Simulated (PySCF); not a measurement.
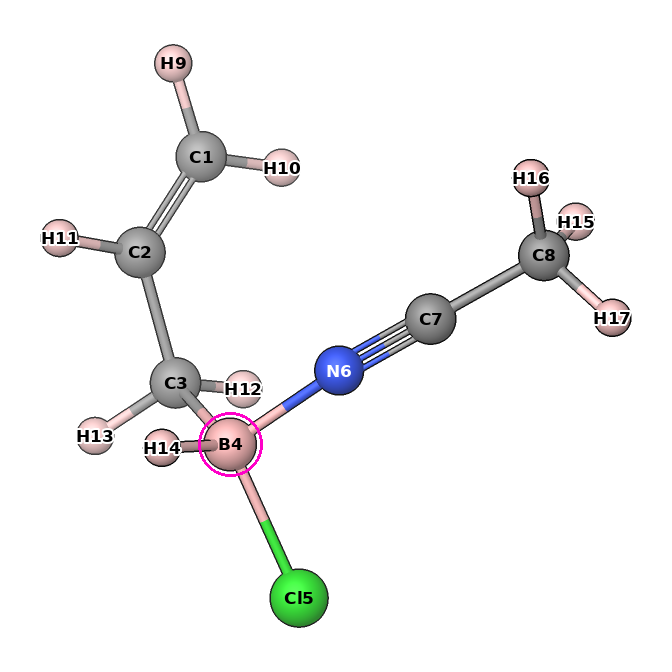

Depth is shown by fading: the farther an atom, the more it takes the colour of the background. Circles mark the stereogenic atoms. The geometry was computed by an optimisation with GFN2-xTB. No frequency run is at hand to confirm it as a minimum.

### Give the R/S and E/Z labels.

B4: R (priorities Cl5 > N6 > C3 > H14).

### Give a SMILES with the stereochemistry.

C=CC[B@@H-](Cl)[N+]#CC

The B3LYP/pcJ-1 indirect spin-spin coupling run behind this (17 atoms in its input) took 2 min on one thread of Arm Neoverse V2, with a peak memory of 1.4 GiB. The host was shared with other jobs.
